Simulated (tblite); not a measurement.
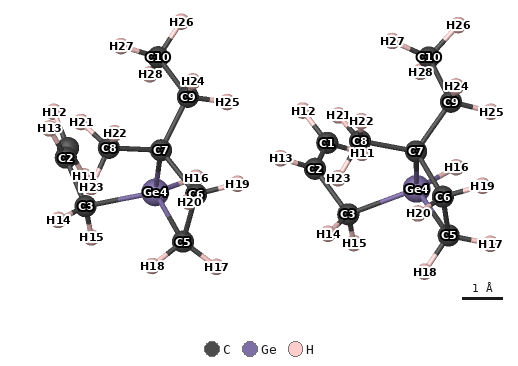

Two geometries of C₉H₁₈Ge, drawn at one scale. One is the start of a relaxation, the other its converged end. The picture is a ball-and-stick view, seen from a free direction.

All numbers below come from GFN2-xTB geometry optimisation, gas phase in tblite. 

Q: Which geometry has the lower energy?

A: The left one is the relaxed one. The energy falls by 54.9 kJ/mol in 205 geometry steps. The atom that moves furthest after the best rigid fit is H13 (1.07 Å). By element the largest moves are H 1.07 Å, C 0.56 Å, Ge 0.15 Å. Near-neighbour distances that change, for instance: Ge4–C7 1.947 → 2.031 Å, C3–Ge4 1.952 → 2.023 Å, Ge4–C5 1.948 → 2.007 Å, C2–C3 1.511 → 1.481 Å. Among the angles between lasting bonds that change: C3–Ge4–H16 118.5° → 109.0°, Ge4–C5–H17 111.6° → 120.5°, C3–Ge4–C5 112.5° → 121.0°. Groups turn about C2–C3 by about 35°, C5–C6 by about 25°, C6–C7 by about 25°.

Cost: the GFN2-xTB geometry optimisation behind this (28 atoms in its input) took 9.4 s (wall time) on one thread of Intel Xeon at 2.5 GHz, with a peak memory of 0.19 GiB. The host was shared with other jobs.
